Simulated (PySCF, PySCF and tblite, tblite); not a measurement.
# C6H13NO: conformers and averaged spectra

Which conformers does C6H13NO (`CC(=O)NC(C)(C)C`) populate, and what do their averaged NMR parameters look like?

Computed with tblite 0.8.0 (tight binding) and PySCF 2.14.0 (DFT, with response routines of our own); each step states its level. Atoms count from 0 throughout.

## Step 1: The starting structure

21 atoms, charge 0, multiplicity 1; geometry from: MMFF94s geometry.

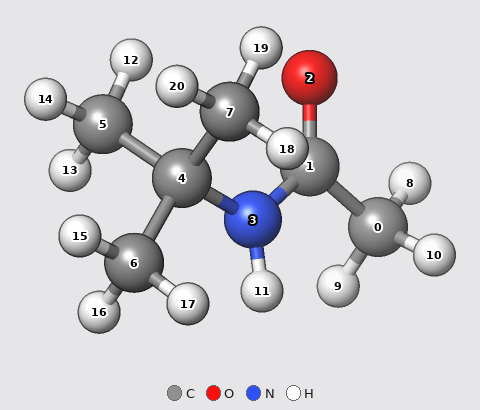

The starting geometry (carbon grey, oxygen red, nitrogen blue, hydrogen white), atoms numbered.

## Step 2: GFN2-xTB relaxation, conformer 1

Job settings and geometry (Å):

```
{"job": {"xc": "GFN2-xTB", "basis": "xTB", "kind": "relax"}, "charge": 0, "multiplicity": 1}
C      3.025300     0.045800     0.209700
C      1.586500     0.108900     0.681700
O      1.318900     0.237200     1.878800
N      0.673000    -0.024400    -0.336000
C     -0.787600    -0.025400    -0.144400
C     -1.266500     1.312100     0.437300
C     -1.433800    -0.193700    -1.541900
C     -1.232500    -1.184500     0.746300
H      3.693500     0.364800     1.013200
H      3.149600     0.712400    -0.642600
H      3.260300    -0.978100    -0.081200
H      1.028700    -0.155300    -1.264400
H     -0.889200     1.469800     1.465700
H     -0.913100     2.155900    -0.171700
H     -2.358700     1.365600     0.491000
H     -2.530900    -0.197300    -1.460200
H     -1.138200     0.616300    -2.212400
H     -1.125300    -1.145000    -2.004000
H     -0.879100    -2.144400     0.356300
H     -0.855000    -1.090500     1.770800
H     -2.335000    -1.233300     0.807400
```

On the command line:

```console
$ OMP_NUM_THREADS=1 python ens_run.py task.json out
```

The driver reads the study from task.json and runs its stages one after another.

What it wrote:

```text
step      E/eV     max force
  0    -720.71208    1.711
  1    -720.76062    1.505
  2    -720.78335    0.520
  3    -720.79456    0.314
  4    -720.80531    0.284
  5    -720.81033    0.155
  6    -720.81328    0.147
  7    -720.81576    0.119
  8    -720.81719    0.097
  9    -720.81829    0.084
 10    -720.81942    0.113
 11    -720.82061    0.097
 12    -720.82160    0.065
 13    -720.82237    0.065
 14    -720.82311    0.087
 15    -720.82391    0.087
 16    -720.82461    0.056
 17    -720.82505    0.056
 18    -720.82531    0.038
 19    -720.82531    0.038
 20    -720.82542    0.031
 21    -720.82562    0.056
 22    -720.82567    0.041
 23    -720.82574    0.040
 24    -720.82587    0.024
 25    -720.82593    0.020
 26    -720.82604    0.037
 27    -720.82616    0.040
 28    -720.82631    0.025
 29    -720.82645    0.033
 30    -720.82657    0.030
 31    -720.82670    0.028
 32    -720.82686    0.035
 33    -720.82704    0.043
 34    -720.82723    0.053
 35    -720.82743    0.055
 36    -720.82762    0.041
 37    -720.82776    0.028
 38    -720.82785    0.016
 39    -720.82789    0.013
 40    -720.82791    0.010
 41    -720.82792    0.010
 42    -720.82793    0.006
 43    -720.82794    0.006
 44    -720.82795    0.006
 45    -720.82795    0.008
 46    -720.82796    0.007
 47    -720.82797    0.006
 48    -720.82797    0.006
 49    -720.82798    0.007
 50    -720.82800    0.011
 51    -720.82802    0.014
 52    -720.82807    0.016
 53    -720.82811    0.015
 54    -720.82814    0.010
 55    -720.82816    0.008
 56    -720.82818    0.010
 57    -720.82821    0.015
 58    -720.82826    0.020
 59    -720.82831    0.019
 60    -720.82835    0.014
 61    -720.82839    0.012
 62    -720.82842    0.012
 63    -720.82845    0.016
 64    -720.82849    0.018
 65    -720.82853    0.015
 66    -720.82857    0.009
 67    -720.82859    0.009
 68    -720.82860    0.010
 69    -720.82861    0.012
 70    -720.82864    0.011
 71    -720.82866    0.009
 72    -720.82867    0.007
 73    -720.82869    0.008
 74    -720.82870    0.009
 75    -720.82872    0.008
 76    -720.82873    0.007
 77    -720.82873    0.007
 78    -720.82874    0.006
 79    -720.82875    0.006
 80    -720.82876    0.005
 81    -720.82877    0.008
 82    -720.82877    0.006
 83    -720.82878    0.005
 84    -720.82878    0.004
 85    -720.82879    0.005
 86    -720.82879    0.009
 87    -720.82880    0.010
 88    -720.82882    0.014
 89    -720.82883    0.012
 90    -720.82885    0.009
 91    -720.82886    0.010
 92    -720.82888    0.011
 93    -720.82890    0.012
 94    -720.82891    0.009
 95    -720.82893    0.008
 96    -720.82894    0.007
 97    -720.82895    0.006
 98    -720.82896    0.006
 99    -720.82896    0.004
100    -720.82896    0.004
```

Relaxing gained 0.117 eV and moved the atoms by 0.09 Å on average (rms).

## Step 3: Shieldings, conformer 1: wB97X-D/pcSseg-1 in chloroform

Job settings and geometry (Å):

```
{"job": {"xc": "wB97X-D", "basis": "pcSseg-1", "solvent": "chloroform", "kind": "nmr", "pop": true}, "charge": 0, "multiplicity": 1}
C      2.983670     0.051565     0.213398
C      1.543190     0.110176     0.691774
O      1.241719     0.268841     1.855482
N      0.649192    -0.032799    -0.311456
C     -0.807145    -0.026250    -0.160176
C     -1.249328     1.315460     0.429999
C     -1.411706    -0.217787    -1.550621
C     -1.225356    -1.174126     0.762803
H      3.645792     0.177524     1.064693
H      3.173092     0.843221    -0.508338
H      3.183943    -0.908885    -0.256763
H      1.003073    -0.161779    -1.245440
H     -0.782977     1.456435     1.400559
H     -0.952429     2.133441    -0.223169
H     -2.328896     1.335828     0.550270
H     -2.496263    -0.221339    -1.486003
H     -1.111631     0.590656    -2.214820
H     -1.091852    -1.164840    -1.981393
H     -0.906480    -2.128700     0.349208
H     -0.763432    -1.043724     1.736999
H     -2.305096    -1.185974     0.882523
```

What it wrote:

```text
coarse grid: 16728 points
cycle   1  E = -366.1044221161  dE =  1.273e+00  |g| = 8.752e-01  |ddm| = 3.795e+00
cycle   2  E = -365.9951306636  dE =  1.093e-01  |g| = 1.223e+00  |ddm| = 1.570e+00
cycle   3  E = -366.2550702340  dE = -2.599e-01  |g| = 1.014e-01  |ddm| = 9.590e-01
cycle   4  E = -366.2569867186  dE = -1.916e-03  |g| = 4.288e-02  |ddm| = 8.858e-02
cycle   5  E = -366.2573500072  dE = -3.633e-04  |g| = 9.930e-03  |ddm| = 3.422e-02
cycle   6  E = -366.2573716219  dE = -2.161e-05  |g| = 3.100e-03  |ddm| = 9.393e-03
cycle   7  E = -366.2573744150  dE = -2.793e-06  |g| = 6.378e-04  |ddm| = 4.521e-03
final grid: 159288 points
cycle   8  E = -366.3190657263  dE = -2.501e-04  |g| = 6.030e-03  |ddm| = 4.954e-02
cycle   9  E = -366.3190702671  dE = -4.541e-06  |g| = 5.510e-03  |ddm| = 1.131e-02
cycle  10  E = -366.3190762691  dE = -6.002e-06  |g| = 1.080e-03  |ddm| = 3.962e-03
cycle  11  E = -366.3190764642  dE = -1.951e-07  |g| = 6.472e-04  |ddm| = 1.223e-03
cycle  12  E = -366.3190765453  dE = -8.116e-08  |g| = 1.262e-04  |ddm| = 7.077e-04
cycle  13  E = -366.3190765490  dE = -3.694e-09  |g| = 4.296e-05  |ddm| = 1.292e-04
cycle  14  E = -366.3190765497  dE = -7.005e-10  |g| = 8.802e-06  |ddm| = 8.585e-05
converged SCF energy = -366.3190765497

GIAO shielding tensors (ppm)
atom      isotropic    diamagn.    paramagn.     s11        s22        s33       span
  0 C      160.046     249.638     -89.591    129.750    154.493    195.896     66.146
  1 C       12.249     247.471    -235.222    -69.778     12.992     93.533    163.311
  2 O      -66.747     406.703    -473.450   -379.591   -150.710    330.060    709.652
  3 N      112.939     334.738    -221.799      3.955    133.629    201.234    197.279
  4 C      135.301     240.678    -105.378    118.634    128.839    158.430     39.796
  5 C      159.504     249.355     -89.851    135.648    154.679    188.186     52.538
  6 C      155.222     248.843     -93.621    136.154    141.679    187.834     51.680
  7 C      159.474     249.365     -89.890    135.475    154.752    188.196     52.721
  8 H       30.208      27.544       2.664     26.220     28.403     35.999      9.779
  9 H       29.632      29.221       0.411     25.721     29.158     34.018      8.297
 10 H       29.627      29.220       0.407     25.726     29.144     34.011      8.285
 11 H       26.725      38.828     -12.103     20.834     27.003     32.337     11.502
 12 H       28.975      32.657      -3.682     23.705     29.634     33.588      9.883
 13 H       30.964      32.295      -1.331     27.684     28.443     36.764      9.080
 14 H       30.977      31.898      -0.921     27.187     28.521     37.224     10.037
 15 H       30.628      31.053      -0.425     26.884     28.304     36.696      9.812
 16 H       30.648      31.906      -1.258     27.188     28.229     36.527      9.340
 17 H       30.653      31.917      -1.264     27.191     28.236     36.530      9.339
 18 H       30.963      32.307      -1.343     27.688     28.445     36.757      9.069
 19 H       28.999      32.660      -3.661     23.771     29.630     33.596      9.826
 20 H       30.979      31.907      -0.928     27.185     28.520     37.231     10.046
```

It took 45 s on 1 thread of Arm Neoverse V1, shared host; peak memory 1.1 GiB.

Key values: HOMO -9.16 eV, LUMO 2.75 eV; dipole 4.68 D.

## Step 4: Single-point energy, conformer 1: B3LYP/def2-SVP in chloroform

The job, as its differences from that of step 3:

```diff
@@ -1,2 +1,2 @@
-{"job": {"xc": "wB97X-D", "basis": "pcSseg-1", "solvent": "chloroform", "kind": "nmr", "pop": true}, "charge": 0, "multiplicity": 1}
+{"job": {"xc": "B3LYP", "basis": "def2-SVP", "solvent": "chloroform", "kind": "sp"}, "charge": 0, "multiplicity": 1}
 C      2.983670     0.051565     0.213398
```

What it wrote:

```text
coarse grid: 16728 points
cycle   1  E = -365.9552921387  dE =  8.810e-01  |g| = 9.199e-01  |ddm| = 4.544e+00
cycle   2  E = -365.5241634176  dE =  4.311e-01  |g| = 1.725e+00  |ddm| = 3.344e+00
cycle   3  E = -366.1186941532  dE = -5.945e-01  |g| = 2.767e-01  |ddm| = 2.595e+00
cycle   4  E = -366.1356143526  dE = -1.692e-02  |g| = 6.281e-02  |ddm| = 3.095e-01
cycle   5  E = -366.1362955319  dE = -6.812e-04  |g| = 2.909e-02  |ddm| = 6.965e-02
cycle   6  E = -366.1364847248  dE = -1.892e-04  |g| = 3.936e-03  |ddm| = 2.628e-02
cycle   7  E = -366.1364877354  dE = -3.011e-06  |g| = 1.159e-03  |ddm| = 3.957e-03
final grid: 159288 points
cycle   8  E = -366.2089820682  dE = -6.038e-05  |g| = 7.709e-03  |ddm| = 4.310e-02
cycle   9  E = -366.2089675048  dE =  1.456e-05  |g| = 1.117e-02  |ddm| = 1.845e-02
cycle  10  E = -366.2089961833  dE = -2.868e-05  |g| = 2.431e-03  |ddm| = 1.243e-02
cycle  11  E = -366.2089973553  dE = -1.172e-06  |g| = 1.788e-04  |ddm| = 2.451e-03
cycle  12  E = -366.2089973602  dE = -4.852e-09  |g| = 1.052e-04  |ddm| = 2.946e-04
cycle  13  E = -366.2089973627  dE = -2.583e-09  |g| = 1.948e-05  |ddm| = 1.146e-04
cycle  14  E = -366.2089973628  dE = -6.878e-11  |g| = 8.787e-06  |ddm| = 2.472e-05
converged SCF energy = -366.2089973628
```

It took 13 s on 1 thread of Arm Neoverse V1, shared host; peak memory 0.79 GiB.

In short: HOMO -6.75 eV, LUMO 0.83 eV; dipole 4.43 D.

## Step 5: Couplings, conformer 1: B3LYP/6-31G*+pcJ-1

The job, as its differences from that of step 4:

```diff
@@ -1,2 +1,2 @@
-{"job": {"xc": "B3LYP", "basis": "def2-SVP", "solvent": "chloroform", "kind": "sp"}, "charge": 0, "multiplicity": 1}
+{"job": {"xc": "B3LYP", "basis": {"default": "6-31G*", "H": "pcJ-1"}, "nuclei": ["H", "F", "P", "Si", "B"], "kind": "j"}, "charge": 0, "multiplicity": 1}
 C      2.983670     0.051565     0.213398
```

What it wrote:

```text
coarse grid: 16728 points
cycle   1  E = -366.3462331464  dE =  9.533e-01  |g| = 9.631e-01  |ddm| = 3.763e+00
cycle   2  E = -365.6953104083  dE =  6.509e-01  |g| = 1.998e+00  |ddm| = 3.211e+00
cycle   3  E = -366.5238741361  dE = -8.286e-01  |g| = 3.366e-01  |ddm| = 2.617e+00
cycle   4  E = -366.5490071610  dE = -2.513e-02  |g| = 9.025e-02  |ddm| = 3.629e-01
cycle   5  E = -366.5505334332  dE = -1.526e-03  |g| = 3.587e-02  |ddm| = 8.998e-02
cycle   6  E = -366.5508128672  dE = -2.794e-04  |g| = 6.321e-03  |ddm| = 3.122e-02
cycle   7  E = -366.5508216724  dE = -8.805e-06  |g| = 1.301e-03  |ddm| = 6.593e-03
final grid: 159288 points
cycle   8  E = -366.4874640659  dE = -6.261e-05  |g| = 9.225e-03  |ddm| = 3.263e-02
cycle   9  E = -366.4874414155  dE =  2.265e-05  |g| = 1.359e-02  |ddm| = 1.933e-02
cycle  10  E = -366.4874835359  dE = -4.212e-05  |g| = 3.307e-03  |ddm| = 1.379e-02
cycle  11  E = -366.4874857388  dE = -2.203e-06  |g| = 2.707e-04  |ddm| = 3.069e-03
cycle  12  E = -366.4874857498  dE = -1.106e-08  |g| = 1.574e-04  |ddm| = 3.992e-04
cycle  13  E = -366.4874857556  dE = -5.792e-09  |g| = 2.779e-05  |ddm| = 1.542e-04
cycle  14  E = -366.4874857557  dE = -1.424e-10  |g| = 1.219e-05  |ddm| = 2.862e-05
converged SCF energy = -366.4874857557

Indirect spin-spin couplings (Hz)
  i      j    bonds     total        FC       PSO       DSO        SD
  8 H    9 H    2    -14.450   -13.956     2.123    -2.618         -
  8 H   10 H    2    -14.515   -14.022     2.122    -2.615         -
  8 H   11 H    4      0.267     0.808     1.173    -1.714         -
  8 H   12 H    6     -0.196    -0.005     0.356    -0.547         -
  8 H   13 H    6     -0.188     0.029     0.468    -0.686         -
  8 H   14 H    6     -0.232     0.088     0.744    -1.064         -
  8 H   15 H    6     -0.172     0.138     0.749    -1.060         -
  8 H   16 H    6     -0.235     0.017     0.589    -0.841         -
  8 H   17 H    6     -0.235     0.018     0.590    -0.842         -
  8 H   18 H    6     -0.188     0.030     0.468    -0.686         -
  8 H   19 H    6     -0.195    -0.005     0.355    -0.546         -
  8 H   20 H    6     -0.236     0.084     0.745    -1.065         -
  9 H   10 H    2    -16.542   -16.162     2.174    -2.554         -
  9 H   12 H    6     -0.158    -0.016     0.216    -0.358         -
  9 H   14 H    6     -0.188     0.089     0.642    -0.919         -
  9 H   15 H    6     -0.278    -0.038     0.603    -0.844         -
  9 H   18 H    6     -0.267    -0.021     0.566    -0.812         -
  9 H   19 H    6     -0.338    -0.010     0.680    -1.008         -
 10 H   12 H    6     -0.338    -0.010     0.679    -1.007         -
 10 H   13 H    6     -0.271    -0.022     0.573    -0.822         -
 10 H   15 H    6     -0.278    -0.038     0.603    -0.843         -
 10 H   19 H    6     -0.152    -0.015     0.205    -0.341         -
 10 H   20 H    6     -0.181     0.094     0.638    -0.913         -
 11 H   12 H    4     -0.779    -0.167     1.350    -1.963         -
 11 H   13 H    4     -0.325    -0.202     0.288    -0.411         -
 11 H   15 H    4     -0.543    -0.089     1.115    -1.569         -
 11 H   16 H    4      0.295    -0.259    -1.141     1.695         -
 11 H   17 H    4      0.299    -0.267    -1.168     1.733         -
 11 H   18 H    4     -0.314    -0.202     0.264    -0.377         -
 11 H   19 H    4     -0.776    -0.167     1.343    -1.953         -
 12 H   13 H    2    -13.886   -13.546     1.745    -2.085         -
 12 H   14 H    2    -14.124   -13.755     1.829    -2.198         -
 12 H   15 H    4     -0.196     0.241     1.030    -1.467         -
 12 H   16 H    4     -0.402     0.035     0.995    -1.432         -
 12 H   17 H    4      3.519     4.050     1.297    -1.829         -
 12 H   18 H    4     -0.431     0.011     1.030    -1.472         -
 12 H   19 H    4      0.384    -0.133    -1.299     1.816         -
 12 H   20 H    4     -0.293    -0.194     0.232    -0.330         -
 13 H   14 H    2    -13.213   -12.818     1.919    -2.314         -
 13 H   15 H    4     -0.353    -0.225     0.290    -0.418         -
 13 H   16 H    4      0.350    -0.115    -1.092     1.556         -
 13 H   17 H    4     -0.364     0.083     1.055    -1.502         -
 13 H   18 H    4      3.545     4.074     1.329    -1.858         -
 13 H   19 H    4     -0.419     0.024     1.033    -1.475         -
 14 H   15 H    4      0.502     0.099    -0.974     1.377         -
 14 H   16 H    4     -0.377    -0.224     0.320    -0.472         -
 14 H   17 H    4     -0.293     0.170     1.057    -1.520         -
 14 H   19 H    4     -0.288    -0.195     0.220    -0.314         -
 14 H   20 H    4      0.710     0.270    -1.030     1.471         -
 15 H   16 H    2    -14.608   -14.191     1.925    -2.342         -
 15 H   17 H    2    -14.599   -14.182     1.925    -2.342         -
 15 H   18 H    4     -0.353    -0.224     0.292    -0.421         -
 15 H   19 H    4     -0.185     0.251     1.028    -1.464         -
 15 H   20 H    4      0.513     0.107    -0.981     1.388         -
 16 H   17 H    2    -12.003   -11.602     1.954    -2.354         -
 16 H   18 H    4     -0.373     0.075     1.056    -1.504         -
 16 H   19 H    4      3.518     4.050     1.298    -1.829         -
 16 H   20 H    4     -0.278     0.183     1.056    -1.518         -
 17 H   18 H    4      0.352    -0.109    -1.084     1.545         -
 17 H   19 H    4     -0.408     0.031     0.997    -1.436         -
 17 H   20 H    4     -0.375    -0.223     0.317    -0.469         -
 18 H   19 H    2    -13.879   -13.540     1.746    -2.086         -
 18 H   20 H    2    -13.209   -12.813     1.919    -2.314         -
 19 H   20 H    2    -14.116   -13.746     1.830    -2.200         -
```

Wall time 54 s (1 thread of Arm Neoverse V1, shared host); peak memory 1.2 GiB.

Key values: HOMO -6.58 eV, LUMO 0.87 eV; dipole 3.48 D.

## Step 6: Boltzmann average: properties at wB97X-D/pcSseg-1 in chloroform

Job settings and geometry (Å):

```
{"job": {"study": "conf", "smiles": "CC(=O)NC(C)(C)C", "search": {"seed": 1417, "n_embed": 90, "ff_keep": 18, "window": 2.0, "nmax": 5, "temps": [200, 273.15, 298.15, 400, 500], "t_ref": 298.15, "order": 0.001, "w0": 0}, "level": {"nmr": {"xc": "wB97X-D", "basis": "pcSseg-1", "solvent": "chloroform"}, "sp": {"xc": "B3LYP", "basis": "def2-SVP", "solvent": "chloroform"}, "j": {"xc": "B3LYP", "basis": {"default": "6-31G*", "H": "pcJ-1"}, "nuclei": ["H", "F", "P", "Si", "B"]}}, "kind": "conf"}, "charge": 0, "multiplicity": 1}
C      2.983670     0.051565     0.213398
C      1.543190     0.110176     0.691774
O      1.241719     0.268841     1.855482
N      0.649192    -0.032799    -0.311456
C     -0.807145    -0.026250    -0.160176
C     -1.249328     1.315460     0.429999
C     -1.411706    -0.217787    -1.550621
C     -1.225356    -1.174126     0.762803
H      3.645792     0.177524     1.064693
H      3.173092     0.843221    -0.508338
H      3.183943    -0.908885    -0.256763
H      1.003073    -0.161779    -1.245440
H     -0.782977     1.456435     1.400559
H     -0.952429     2.133441    -0.223169
H     -2.328896     1.335828     0.550270
H     -2.496263    -0.221339    -1.486003
H     -1.111631     0.590656    -2.214820
H     -1.091852    -1.164840    -1.981393
H     -0.906480    -2.128700     0.349208
H     -0.763432    -1.043724     1.736999
H     -2.305096    -1.185974     0.882523
```

What it wrote:

```text
conformer  sym    E(xTB)   E(DFT)   G(298.15 K)  weight  dipole/D
    1     Cs      0.000    0.000    0.000   1.0000    4.432

mean shielding (ppm) by class
class atoms           200 K   273.15 K   298.15 K      400 K      500 K
  0 C  0            160.046    160.046    160.046    160.046    160.046
  1 C  1             12.249     12.249     12.249     12.249     12.249
  2 O  2            -66.747    -66.747    -66.747    -66.747    -66.747
  3 N  3            112.939    112.939    112.939    112.939    112.939
  4 C  4            135.301    135.301    135.301    135.301    135.301
  5 C  5,6,7        158.067    158.067    158.067    158.067    158.067
  6 H  8,9,10        29.822     29.822     29.822     29.822     29.822
  7 H  11            26.725     26.725     26.725     26.725     26.725
  8 H  12,13,14      30.421     30.421     30.421     30.421     30.421
```

The search (ETKDG, MMFF94s, GFN2-xTB) embedded 90 structures, kept 1 distinct ones after the force field and 1 after xTB; 1 was carried on (window 2.0 kcal/mol at the search's own energies). Energies: B3LYP/def2-SVP in chloroform with D3(BJ).

Conformer by conformer (298 K):

| no. | group | mirror pair | ΔE xTB | ΔE DFT | ΔG | weight (%) | μ (D) | O2–C1–N3–C4 (°) | C1–N3–C4–C5 (°) | A, B, C (GHz) |
| --- | --- | --- | --- | --- | --- | --- | --- | --- | --- | --- |
| 1 | Cs | no | 0.00 | 0.00 | 0.00 | 100.0 | 4.43 | 0 | 60 | 3.31, 1.39, 1.26 |

Energies in kcal/mol. ΔG holds xTB vibrations and rotation, symmetry numbers and mirror pairs.

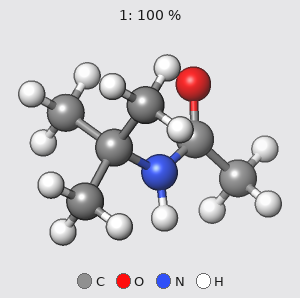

The one conformer.

Shifts against references run at the same level (13C TMS 187.7, 1H TMS 31.81 ppm of shielding), by class of atoms, at 298 K:

| atoms | environment | average |
| --- | --- | --- |
| C1 | amide carbonyl carbon | 175.5 |
| C4 | fully substituted sp3 carbon bonded to N | 52.4 |
| C5, C6, C7 | methyl carbon | 29.7 |
| C0 | methyl carbon α to a carbonyl | 27.7 |
| H11 | hydrogen on an amide-type nitrogen | 5.09 |
| H8, H9, H10 | hydrogen on a methyl carbon α to a carbonyl | 1.99 |
| H12, H13, H14 and 6 more | hydrogen on a methyl carbon | 1.39 |
| O2 | amide-type carbonyl oxygen | -66.7 (σ) |
| N3 | amide-type nitrogen | 112.9 (σ) |

Couplings (Hz, B3LYP/6-31G*+pcJ-1; one pair named for each class), from conformers that hold 100 % of the weight:

| pair | bonds | average |
| --- | --- | --- |
| H8–H9 | 2 | -15.2 |
| H12–H13 | 2 | -13.7 |

Effective distances for nuclear Overhauser effects, ⟨r⁻⁶⟩^(−1/6) over all pairs of two classes (Å): H8···H11 2.65; H11···H12 2.96.

(Part 1 of 2 ends here.)
